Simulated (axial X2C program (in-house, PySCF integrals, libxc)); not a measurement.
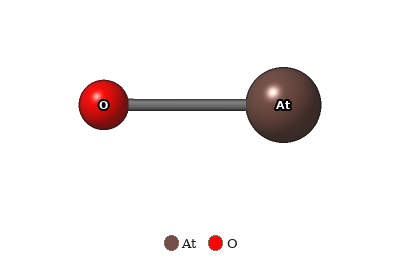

The molecule at the reference distance of 1.891 Å.

# Relativistic diatomic calculation for AtO⁺

AtO⁺, single determinant with M_S = 1 and |Λ| = 0. Computed at this level: PBE0, spin-free X2C-1e, At dyall-cv3z, O dyall-av3z (cores contracted) (axial X2C program (in-house, PySCF integrals, libxc)).

**Input file**
```
{"zs": [85, 8], "q": 1, "bas": ["dyall-cv3z", "dyall-av3z"], "levels": ["PBE0", "HF", "PBEsol"], "cc": true, "r0": 2.1, "thr": -1.0, "nmax": 90, "npts": 10, "nst": 2, "ntry": 6}
```

The line is the task of a batch: nuclear charges, charge, bases, the levels to run, a first guess of the distance and further settings. This report covers PBE0 without spin-orbit coupling. The log is that of the reference distance 1.891 Å, started from orbitals converged before.

Hardware: 1 thread of AMD EPYC (Zen 5), 64 GiB of memory available, shared host.

The run was one of a batch that the task file lists, launched with:
```bash
python <driver script> task.json out
```

**The program's output**
```
spin-free X2C-1e  PBE0
basis functions 202  fitting functions 1102  grid points 5076
iter        total energy     max residual
   1     -22948.480010373     5.64e-05
   2     -22948.480010399     3.38e-05
   3     -22948.480010405     3.69e-05
   4     -22948.480010411     1.98e-05
converged
one-electron -31672.27221597  Coulomb 8962.64851189  exact exchange -105.65304695  xc functional -323.49437701  nuclear repulsion 190.29111762
```

**The points of the curve**

```tsv
R (Å)	E (hartree)	dipole (D; origin at the first atom, positive when the second is positive)	highest filled (eV)	lowest empty (eV)
1.645	−22948.426024	−1.42	−15.02	−11.11
1.721	−22948.458435	−1.41	−15.19	−11.28
1.778	−22948.471882	−1.37	−15.31	−11.40
1.834	−22948.478516	−1.30	−15.42	−11.52
1.891	−22948.480010	−1.20	−15.51	−11.62
1.957	−22948.477019	−1.06	−15.59	−11.73
2.023	−22948.470446	−0.88	−15.64	−11.84
2.108	−22948.458669	−0.60	−15.65	−11.95
2.212	−22948.441742	−0.19	−15.54	−12.04
2.364	−22948.416746	0.54	−15.20	−12.12
```

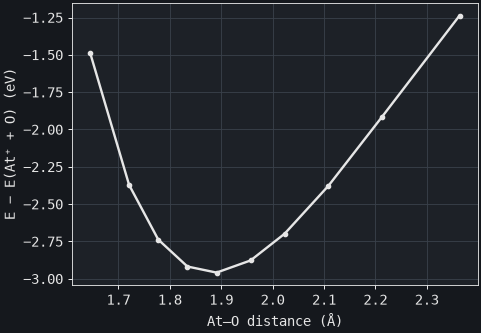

Energy at 10 bond lengths, for one set of occupations held fixed; the line joins the points. A polynomial of degree 6 through 9 points gives rₑ = 1.882 Å, ωₑ = 783.3 cm⁻¹, ωₑxₑ = 3.4 cm⁻¹ and Bₑ = 0.3202 cm⁻¹. The minimum lies 2.96 eV below At⁺ + O, each computed as one determinant at the same level.

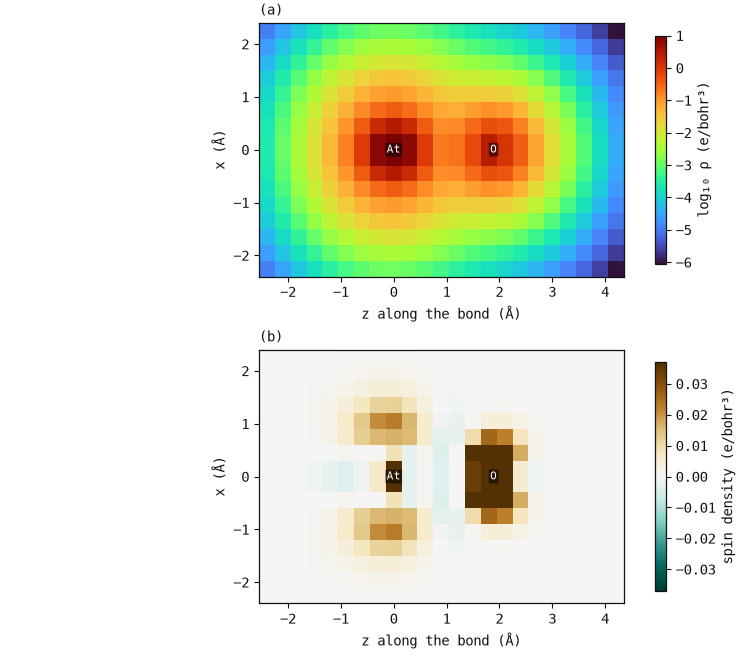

(a) electron density on a logarithmic scale; (b) spin density, in a plane that holds the axis, at 1.89 Å, on points 0.3 Å apart (one half computed, the other mirrored); the structure near the nuclei is finer than these points.

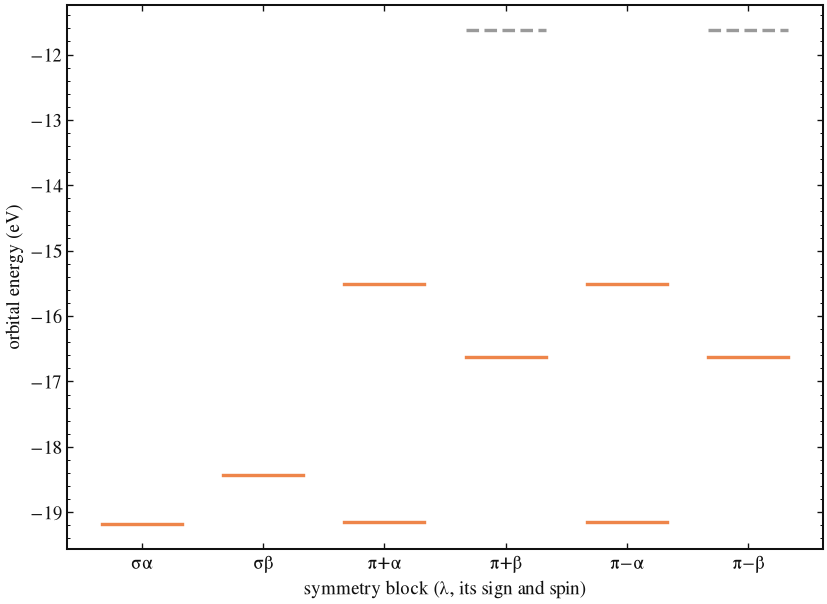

Orbital energies near the frontier at 1.89 Å, filled (solid) and empty (dashed); a label such as π−α means λ = −1 and α spin. The highest filled orbital (π−α; 72 % At p, 20 % O p) lies at −15.51 eV, the lowest empty one (π−β; 49 % At p, 42 % O p) at −11.62 eV.

**Results in brief**

```tsv
quantity	value
outcome	converged
bond length rₑ	1.882 Å
ωₑ	783.3 cm⁻¹
energy at the minimum	−22948.48006 hartree
depth below the fragments	2.96 eV
largest ⟨S²⟩ along the curve	2.07
wall time	9.9 s
peak memory	0.8 GiB
```
